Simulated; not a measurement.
**C₆H₄Si: geometry at several levels**

The task, for C₆H₄Si: geometry at several levels.

Method: the levels named in each step.

### Step 1. The starting structure

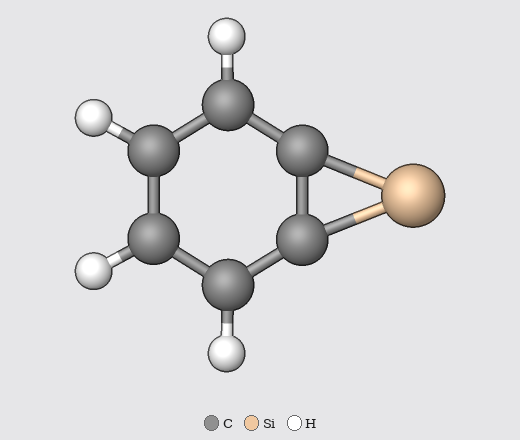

Start, viewed from a chosen angle; carbon grey, silicon light orange, hydrogen white.

Coordinates:

```xyz
11

C    -1.9131   -0.7266    0.0786
C    -1.9365    0.6659    0.0307
C    -0.7710    1.4169   -0.0279
C     0.4148    0.7099   -0.0362
C     0.4384   -0.6965    0.0120
C    -0.7231   -1.4405    0.0703
Si    2.1820    0.0347   -0.0600
H    -2.8538   -1.2608    0.1229
H    -2.8945    1.1701    0.0402
H    -0.8123    2.4990   -0.0643
H    -0.7281   -2.5233    0.1080
```

### Step 2. A rough first relaxation, PBE-D4/def2-SVP

This run stands in another session on the same molecule. It ended at:

```xyz
11

C    -1.9189   -0.7431    0.0786
C    -1.9428    0.6821    0.0307
C    -0.7679    1.4363   -0.0282
C     0.4440    0.7095   -0.0366
C     0.4676   -0.6951    0.0115
C    -0.7194   -1.4597    0.0703
Si    2.1735    0.0344   -0.0603
H    -2.8782   -1.2843    0.1249
H    -2.9198    1.1927    0.0395
H    -0.8104    2.5378   -0.0657
H    -0.7249   -2.5620    0.1097
```

### Step 3. Relaxation, HF/STO-3G

Input file input.yaml:

```yaml
crystal:
  periodic: [false, false, false]
  atoms:
    - { symbol: C, position_ang: [-1.91893389, -0.74309523, 0.0785878] }
    - { symbol: C, position_ang: [-1.94280975, 0.68212058, 0.03068819] }
    - { symbol: C, position_ang: [-0.76792025, 1.43626304, -0.02822185] }
    - { symbol: C, position_ang: [0.44403196, 0.70950991, -0.0365654] }
    - { symbol: C, position_ang: [0.46759108, -0.69505193, 0.01148156] }
    - { symbol: C, position_ang: [-0.71937624, -1.45972533, 0.07026525] }
    - { symbol: Si, position_ang: [2.17351304, 0.03441758, -0.06028457] }
    - { symbol: H, position_ang: [-2.87823093, -1.28428797, 0.12487014] }
    - { symbol: H, position_ang: [-2.91978562, 1.19272899, 0.03951708] }
    - { symbol: H, position_ang: [-0.81038939, 2.53775284, -0.06566444] }
    - { symbol: H, position_ang: [-0.72486, -2.56195249, 0.10968624] }
basis:
  gaussian: { orbitals: STO-3G }
hamiltonian:
  xc: hf
relax:
  f_tol: 0.002
  max_steps: 150
```

Launch:

```
$ dft run input.yaml --threads 4 --pin off --max-ram 10240MiB --backend cpu --events-out ev --progress --plain --runs-dir out
```

Log:

```text
Warning: RAYON_NUM_THREADS=4 ignored (pool sized by the plan → 4); use --threads N
The last accepted step is kept in <dir> (removed where the run ends without a failure and the disk answers)
Engine: dft, x86_64-unknown-linux-gnu
Functional definition: HF
  exchange = exact_x
  correlation = 0
646 factors; integrals over basis functions are off by at most 1.3e-5 eV
mean field evaluation 1: about -13937.2988 eV, gradient 1.8e1 eV
mean field evaluation 2: about -13937.4592 eV, gradient 1.8e1 eV
mean field evaluation 4: about -13938.8160 eV, gradient 2.7e0 eV
mean field evaluation 8: about -13938.8433 eV, gradient 1.2e-2 eV
mean field -13938.84332946 eV, -512.2430442701 hartree, gradient 1.8e-5 eV, S^2 0.000000; 0 other end points of the search recorded, 0 dependent functions left out
the calculation of the forces begins
reference -13938.84332946 eV, -512.2430442701 hartree; 27, 27 occupied and 16, 16 virtual orbitals, 646 factors
relax step   1: F+E_penalty+E_count = -13938.84332946 eV  Δ(F+E_penalty+E_count) = +0.000e0 eV  max|allowed force component| = 3.489e0 eV/Å  Δτ_max = 0.0000 Å  (32 SCF iters, accepted)
these checks for a lower state are left out or cut short: starts, cluster_reference, orbital_swaps, neighbouring_geometries, increment
646 factors; integrals over basis functions are off by at most 1.3e-5 eV
mean field evaluation 16: about -13939.0844 eV, gradient 7.4e-6 eV
mean field -13939.08435332 eV, -512.2519017339 hartree, gradient 7.4e-6 eV, S^2 0.000000; 0 other end points of the search recorded, 0 dependent functions left out
the calculation of the forces begins
reference -13939.08435332 eV, -512.2519017339 hartree; 27, 27 occupied and 16, 16 virtual orbitals, 646 factors
relax step   2: F+E_penalty+E_count = -13939.08435332 eV  Δ(F+E_penalty+E_count) = -2.410e-1 eV  max|allowed force component| = 1.238e0 eV/Å  Δτ_max = 0.0589 Å  (29 SCF iters, accepted)
these checks for a lower state are left out or cut short: starts, cluster_reference, orbital_swaps, neighbouring_geometries, increment
646 factors; integrals over basis functions are off by at most 1.4e-5 eV
mean field -13939.11031276 eV, -512.2528557256 hartree, gradient 2.4e-5 eV, S^2 0.000000; 0 other end points of the search recorded, 0 dependent functions left out
the calculation of the forces begins
reference -13939.11031276 eV, -512.2528557256 hartree; 27, 27 occupied and 16, 16 virtual orbitals, 646 factors
relax step   3: F+E_penalty+E_count = -13939.11031276 eV  Δ(F+E_penalty+E_count) = -2.596e-2 eV  max|allowed force component| = 2.864e-1 eV/Å  Δτ_max = 0.0244 Å  (28 SCF iters, accepted)
these checks for a lower state are left out or cut short: starts, cluster_reference, orbital_swaps, neighbouring_geometries, increment
646 factors; integrals over basis functions are off by at most 1.4e-5 eV
mean field -13939.11197570 eV, -512.2529168375 hartree, gradient 2.4e-5 eV, S^2 0.000000; 0 other end points of the search recorded, 0 dependent functions left out
the calculation of the forces begins
reference -13939.11197570 eV, -512.2529168375 hartree; 27, 27 occupied and 16, 16 virtual orbitals, 646 factors
relax step   4: F+E_penalty+E_count = -13939.11197570 eV  Δ(F+E_penalty+E_count) = -1.663e-3 eV  max|allowed force component| = 1.238e-1 eV/Å  Δτ_max = 0.0120 Å  (29 SCF iters, accepted)
these checks for a lower state are left out or cut short: starts, cluster_reference, orbital_swaps, neighbouring_geometries, increment
646 factors; integrals over basis functions are off by at most 1.4e-5 eV
mean field evaluation 32: about -13938.9729 eV, gradient 5.0e-1 eV
mean field -13939.11360647 eV, -512.2529767674 hartree, gradient 2.3e-5 eV, S^2 0.000000; 0 other end points of the search recorded, 0 dependent functions left out
the calculation of the forces begins
reference -13939.11360647 eV, -512.2529767674 hartree; 27, 27 occupied and 16, 16 virtual orbitals, 646 factors
relax step   5: F+E_penalty+E_count = -13939.11360647 eV  Δ(F+E_penalty+E_count) = -1.631e-3 eV  max|allowed force component| = 3.149e-2 eV/Å  Δτ_max = 0.0076 Å  (29 SCF iters, accepted)
these checks for a lower state are left out or cut short: starts, cluster_reference, orbital_swaps, neighbouring_geometries, increment
646 factors; integrals over basis functions are off by at most 1.4e-5 eV
mean field -13939.11363632 eV, -512.2529778641 hartree, gradient 2.3e-5 eV, S^2 0.000000; 0 other end points of the search recorded, 0 dependent functions left out
the calculation of the forces begins
reference -13939.11363632 eV, -512.2529778641 hartree; 27, 27 occupied and 16, 16 virtual orbitals, 646 factors
relax step   6: F+E_penalty+E_count = -13939.11363632 eV  Δ(F+E_penalty+E_count) = -2.984e-5 eV  max|allowed force component| = 1.224e-2 eV/Å  Δτ_max = 0.0023 Å  (30 SCF iters, accepted)
these checks for a lower state are left out or cut short: starts, cluster_reference, orbital_swaps, neighbouring_geometries, increment
646 factors; integrals over basis functions are off by at most 1.4e-5 eV
mean field -13939.11364894 eV, -512.2529783280 hartree, gradient 2.3e-5 eV, S^2 0.000000; 0 other end points of the search recorded, 0 dependent functions left out
the calculation of the forces begins
reference -13939.11364894 eV, -512.2529783280 hartree; 27, 27 occupied and 16, 16 virtual orbitals, 646 factors
relax step   7: F+E_penalty+E_count = -13939.11364894 eV  Δ(F+E_penalty+E_count) = -1.262e-5 eV  max|allowed force component| = 3.063e-3 eV/Å  Δτ_max = 0.0007 Å  (30 SCF iters, accepted)
these checks for a lower state are left out or cut short: starts, cluster_reference, orbital_swaps, neighbouring_geometries, increment
646 factors; integrals over basis functions are off by at most 1.4e-5 eV
mean field -13939.11364925 eV, -512.2529783392 hartree, gradient 2.3e-5 eV, S^2 0.000000; 0 other end points of the search recorded, 0 dependent functions left out
the calculation of the forces begins
reference -13939.11364925 eV, -512.2529783392 hartree; 27, 27 occupied and 16, 16 virtual orbitals, 646 factors
relax step   8: F+E_penalty+E_count = -13939.11364925 eV  Δ(F+E_penalty+E_count) = -3.065e-7 eV  max|allowed force component| = 6.494e-4 eV/Å  Δτ_max = 0.0001 Å  (30 SCF iters, accepted)
646 factors; integrals over basis functions are off by at most 1.4e-5 eV
mean field evaluation 64: about -13939.1136 eV, gradient 1.7e-4 eV
mean field -13939.11364925 eV, -512.2529783392 hartree, gradient 2.3e-5 eV, S^2 0.000000; 1 other end points of the search recorded, 0 dependent functions left out
the calculation of the forces begins
reference -13939.11364925 eV, -512.2529783392 hartree; 27, 27 occupied and 16, 16 virtual orbitals, 646 factors
Total energy: -13939.11364925 eV, -512.2529783392 hartree
Atom 0 at    -1.898347    -0.745478     0.078658 Å, force    -0.000025    -0.000093    -0.000051 eV/Å
Atom 1 at    -1.922340     0.685156     0.029606 Å, force    -0.000053     0.000061    -0.000044 eV/Å
Atom 2 at    -0.773851     1.416120    -0.027464 Å, force    -0.000225    -0.000412     0.000232 eV/Å
Atom 3 at     0.442481     0.690444    -0.035774 Å, force     0.000133     0.000649    -0.000120 eV/Å
Atom 4 at     0.465398    -0.676026     0.011078 Å, force     0.000165    -0.000618    -0.000051 eV/Å
Atom 5 at    -0.725956    -1.439758     0.070459 Å, force    -0.000283     0.000419    -0.000009 eV/Å
Atom 6 at     2.094794     0.033146    -0.058531 Å, force    -0.000094    -0.000010     0.000061 eV/Å
Atom 7 at    -2.847224    -1.267577     0.122952 Å, force    -0.000015    -0.000162     0.000023 eV/Å
Atom 8 at    -2.888221     1.176989     0.039138 Å, force    -0.000024     0.000161     0.000018 eV/Å
Atom 9 at    -0.814073     2.499451    -0.063983 Å, force     0.000212     0.000049    -0.000092 eV/Å
Atom 10 at    -0.729831    -2.523786     0.108221 Å, force     0.000208    -0.000045     0.000032 eV/Å
Dipole moment:     0.102369     0.001619    -0.002886 e Å
```

Run time: 3.5 s. Hardware: 4 threads of Intel Xeon Platinum 8488C (Sapphire Rapids), shared host; peak memory 0.11 GiB.

Step by step:

```
step  E - E(step 1) (eV)  largest force component (eV/Å)
   1              0.0000                          3.4891
   2             -0.2410                          1.2375
   3             -0.2670                          0.2864
   4             -0.2686                          0.1238
   5             -0.2703                          0.0315
   6             -0.2703                          0.0122
   7             -0.2703                          0.0031
   8             -0.2703                          0.0006
```

Step 1 is the start.

Before: Bond lengths: C1–C2 1.426 Å, C2–C3 1.397 Å, C3–C4 1.413 Å, C4–C5 1.406 Å, C1–C6 1.397 Å, C5–C6 1.413 Å, C4–Si7 1.857 Å, C5–Si7 1.857 Å, C1–H8 1.102 Å, C2–H9 1.102 Å, C3–H10 1.103 Å, C6–H11 1.103 Å. Angles (14 of 19 angles, heavy atoms first): C1–C2–C3 121.8°, C2–C1–C6 121.8°, C2–C3–C4 116.3°, C3–C4–C5 121.9°, C3–C4–Si7 170.4°, C5–C4–Si7 67.8°, C4–C5–C6 121.9°, C4–C5–Si7 67.8°, C6–C5–Si7 170.4°, C1–C6–C5 116.3°, C4–Si7–C5 44.5°, C1–C2–H9 118.5°, C3–C2–H9 119.7°, C2–C1–H8 118.5°.

After: Bond lengths: C1–C2 1.432 Å, C2–C3 1.363 Å, C3–C4 1.416 Å, C4–C5 1.367 Å, C1–C6 1.363 Å, C5–C6 1.416 Å, C4–Si7 1.778 Å, C5–Si7 1.778 Å, C1–H8 1.084 Å, C2–H9 1.084 Å, C3–H10 1.085 Å, C6–H11 1.085 Å. Angles (14 of 19 angles, heavy atoms first): C1–C2–C3 121.6°, C2–C1–C6 121.6°, C2–C3–C4 116.7°, C3–C4–C5 121.7°, C3–C4–Si7 170.9°, C5–C4–Si7 67.4°, C4–C5–C6 121.7°, C4–C5–Si7 67.4°, C6–C5–Si7 170.9°, C1–C6–C5 116.7°, C4–Si7–C5 45.2°, C1–C2–H9 117.9°, C3–C2–H9 120.5°, C2–C1–H8 117.9°.

### Step 4. Relaxation, HF/6-31G*

input.yaml: that of step 3 with these lines changed.

```diff
@@ -15,3 +15,3 @@
 basis:
-  gaussian: { orbitals: STO-3G }
+  gaussian: { orbitals: "6-31G*" }
 hamiltonian:
```

Launch:

```
$ dft run input.yaml --threads 4 --pin off --max-ram 10240MiB --backend cpu --events-out ev --progress --plain --runs-dir out
```

Log:

```text
Warning: RAYON_NUM_THREADS=4 ignored (pool sized by the plan → 4); use --threads N
[... 5 set-up lines as earlier in the session ...]
1296 factors; integrals over basis functions are off by at most 4.5e-4 eV
mean field evaluation 1: about -14102.0881 eV, gradient 3.2e1 eV
mean field evaluation 2: about -14102.2115 eV, gradient 3.2e1 eV
mean field evaluation 4: about -14105.5256 eV, gradient 5.4e0 eV
mean field evaluation 8: about -14105.6205 eV, gradient 8.8e-2 eV
mean field -14105.62066377 eV, -518.3719982606 hartree, gradient 2.8e-5 eV, S^2 0.000000; 0 other end points of the search recorded, 0 dependent functions left out
the calculation of the forces begins
reference -14105.62066377 eV, -518.3719982606 hartree; 27, 27 occupied and 90, 90 virtual orbitals, 1296 factors
relax step   1: F+E_penalty+E_count = -14105.62066377 eV  Δ(F+E_penalty+E_count) = +0.000e0 eV  max|allowed force component| = 1.443e0 eV/Å  Δτ_max = 0.0000 Å  (39 SCF iters, accepted)
these checks for a lower state are left out or cut short: starts, cluster_reference, orbital_swaps, neighbouring_geometries, increment
1296 factors; integrals over basis functions are off by at most 4.1e-4 eV
mean field evaluation 16: about -14105.7623 eV, gradient 5.2e-4 eV
mean field -14105.76235073 eV, -518.3772051602 hartree, gradient 2.7e-5 eV, S^2 0.000000; 0 other end points of the search recorded, 0 dependent functions left out
the calculation of the forces begins
reference -14105.76235073 eV, -518.3772051602 hartree; 27, 27 occupied and 90, 90 virtual orbitals, 1296 factors
relax step   2: F+E_penalty+E_count = -14105.76235073 eV  Δ(F+E_penalty+E_count) = -1.417e-1 eV  max|allowed force component| = 7.459e-1 eV/Å  Δτ_max = 0.0382 Å  (38 SCF iters, accepted)
these checks for a lower state are left out or cut short: starts, cluster_reference, orbital_swaps, neighbouring_geometries, increment
1296 factors; integrals over basis functions are off by at most 4.0e-4 eV
mean field -14105.78123504 eV, -518.3778991459 hartree, gradient 2.6e-5 eV, S^2 0.000000; 0 other end points of the search recorded, 0 dependent functions left out
the calculation of the forces begins
reference -14105.78123504 eV, -518.3778991459 hartree; 27, 27 occupied and 90, 90 virtual orbitals, 1296 factors
relax step   3: F+E_penalty+E_count = -14105.78123504 eV  Δ(F+E_penalty+E_count) = -1.888e-2 eV  max|allowed force component| = 1.492e-1 eV/Å  Δτ_max = 0.0203 Å  (38 SCF iters, accepted)
these checks for a lower state are left out or cut short: starts, cluster_reference, orbital_swaps, neighbouring_geometries, increment
1296 factors; integrals over basis functions are off by at most 4.0e-4 eV
mean field evaluation 32: about -14105.7819 eV, gradient 2.3e-5 eV
mean field -14105.78190565 eV, -518.3779237904 hartree, gradient 2.3e-5 eV, S^2 0.000000; 0 other end points of the search recorded, 0 dependent functions left out
the calculation of the forces begins
reference -14105.78190565 eV, -518.3779237904 hartree; 27, 27 occupied and 90, 90 virtual orbitals, 1296 factors
relax step   4: F+E_penalty+E_count = -14105.78190565 eV  Δ(F+E_penalty+E_count) = -6.706e-4 eV  max|allowed force component| = 6.977e-2 eV/Å  Δτ_max = 0.0077 Å  (30 SCF iters, accepted)
these checks for a lower state are left out or cut short: starts, cluster_reference, orbital_swaps, neighbouring_geometries, increment
1296 factors; integrals over basis functions are off by at most 4.0e-4 eV
mean field -14105.78242608 eV, -518.3779429155 hartree, gradient 2.5e-5 eV, S^2 0.000000; 0 other end points of the search recorded, 0 dependent functions left out
the calculation of the forces begins
reference -14105.78242608 eV, -518.3779429155 hartree; 27, 27 occupied and 90, 90 virtual orbitals, 1296 factors
relax step   5: F+E_penalty+E_count = -14105.78242608 eV  Δ(F+E_penalty+E_count) = -5.204e-4 eV  max|allowed force component| = 4.614e-2 eV/Å  Δτ_max = 0.0045 Å  (30 SCF iters, accepted)
these checks for a lower state are left out or cut short: starts, cluster_reference, orbital_swaps, neighbouring_geometries, increment
1296 factors; integrals over basis functions are off by at most 4.0e-4 eV
mean field -14105.78245664 eV, -518.3779440387 hartree, gradient 2.6e-5 eV, S^2 0.000000; 0 other end points of the search recorded, 0 dependent functions left out
the calculation of the forces begins
reference -14105.78245664 eV, -518.3779440387 hartree; 27, 27 occupied and 90, 90 virtual orbitals, 1296 factors
relax step   6: F+E_penalty+E_count = -14105.78245664 eV  Δ(F+E_penalty+E_count) = -3.056e-5 eV  max|allowed force component| = 8.731e-3 eV/Å  Δτ_max = 0.0006 Å  (29 SCF iters, accepted)
these checks for a lower state are left out or cut short: starts, cluster_reference, orbital_swaps, neighbouring_geometries, increment
1296 factors; integrals over basis functions are off by at most 4.0e-4 eV
mean field -14105.78245852 eV, -518.3779441078 hartree, gradient 7.2e-5 eV, S^2 0.000000; 0 other end points of the search recorded, 0 dependent functions left out
the calculation of the forces begins
reference -14105.78245852 eV, -518.3779441078 hartree; 27, 27 occupied and 90, 90 virtual orbitals, 1296 factors
relax step   7: F+E_penalty+E_count = -14105.78245852 eV  Δ(F+E_penalty+E_count) = -1.879e-6 eV  max|allowed force component| = 1.396e-3 eV/Å  Δτ_max = 0.0002 Å  (25 SCF iters, accepted)
1296 factors; integrals over basis functions are off by at most 4.0e-4 eV
mean field -14105.78245852 eV, -518.3779441078 hartree, gradient 7.2e-5 eV, S^2 0.000000; 1 other end points of the search recorded, 0 dependent functions left out
the calculation of the forces begins
reference -14105.78245852 eV, -518.3779441078 hartree; 27, 27 occupied and 90, 90 virtual orbitals, 1296 factors
Total energy: -14105.78245852 eV, -518.3779441078 hartree
Atom 0 at    -1.902572    -0.743602     0.078697 Å, force     0.000284    -0.001396     0.000034 eV/Å
Atom 1 at    -1.926500     0.683147     0.029785 Å, force     0.000112     0.001356    -0.000025 eV/Å
Atom 2 at    -0.780754     1.418271    -0.027332 Å, force    -0.000066     0.000365    -0.000007 eV/Å
Atom 3 at     0.433426     0.694473    -0.035664 Å, force    -0.000783     0.000580    -0.000013 eV/Å
Atom 4 at     0.456485    -0.680340     0.011467 Å, force    -0.000850    -0.000573     0.000004 eV/Å
Atom 5 at    -0.732782    -1.442126     0.070726 Å, force    -0.000153    -0.000286     0.000038 eV/Å
Atom 6 at     2.121822     0.033572    -0.059300 Å, force     0.000347     0.000017     0.000031 eV/Å
Atom 7 at    -2.842771    -1.265627     0.122749 Å, force     0.000623    -0.000103    -0.000006 eV/Å
Atom 8 at    -2.883705     1.175181     0.039073 Å, force     0.000651     0.000097    -0.000012 eV/Å
Atom 9 at    -0.811916     2.492552    -0.063784 Å, force    -0.000078     0.000104    -0.000029 eV/Å
Atom 10 at    -0.727905    -2.516820     0.107942 Å, force    -0.000087    -0.000161    -0.000014 eV/Å
Dipole moment:    -0.416676    -0.006586     0.011717 e Å
```

Wall time 8.5 s (4 threads of Intel Xeon Platinum 8488C (Sapphire Rapids), shared host); peak memory 0.27 GiB.

Relaxation path:

| step | E - E(step 1) (eV) | largest force component (eV/Å) |
| --- | --- | --- |
| 1 | 0.0000 | 1.4434 |
| 2 | -0.1417 | 0.7459 |
| 3 | -0.1606 | 0.1492 |
| 4 | -0.1612 | 0.0698 |
| 5 | -0.1618 | 0.0461 |
| 6 | -0.1618 | 0.0087 |
| 7 | -0.1618 | 0.0014 |

Step 1 is the start.

Before: Bond lengths: C1–C2 1.426 Å, C2–C3 1.397 Å, C3–C4 1.413 Å, C4–C5 1.406 Å, C1–C6 1.397 Å, C5–C6 1.413 Å, C4–Si7 1.857 Å, C5–Si7 1.857 Å, C1–H8 1.102 Å, C2–H9 1.102 Å, C3–H10 1.103 Å, C6–H11 1.103 Å. Angles (14 of 19 angles, heavy atoms first): C1–C2–C3 121.8°, C2–C1–C6 121.8°, C2–C3–C4 116.3°, C3–C4–C5 121.9°, C3–C4–Si7 170.4°, C5–C4–Si7 67.8°, C4–C5–C6 121.9°, C4–C5–Si7 67.8°, C6–C5–Si7 170.4°, C1–C6–C5 116.3°, C4–Si7–C5 44.5°, C1–C2–H9 118.5°, C3–C2–H9 119.7°, C2–C1–H8 118.5°.

After: Bond lengths: C1–C2 1.428 Å, C2–C3 1.362 Å, C3–C4 1.414 Å, C4–C5 1.376 Å, C1–C6 1.363 Å, C5–C6 1.414 Å, C4–Si7 1.813 Å, C5–Si7 1.813 Å, C1–H8 1.076 Å, C2–H9 1.076 Å, C3–H10 1.075 Å, C6–H11 1.075 Å. Angles (14 of 19 angles, heavy atoms first): C1–C2–C3 121.8°, C2–C1–C6 121.8°, C2–C3–C4 116.5°, C3–C4–C5 121.7°, C3–C4–Si7 170.6°, C5–C4–Si7 67.7°, C4–C5–C6 121.7°, C4–C5–Si7 67.7°, C6–C5–Si7 170.6°, C1–C6–C5 116.5°, C4–Si7–C5 44.6°, C1–C2–H9 118.1°, C3–C2–H9 120.1°, C2–C1–H8 118.1°.

[end of part 1 of 2]
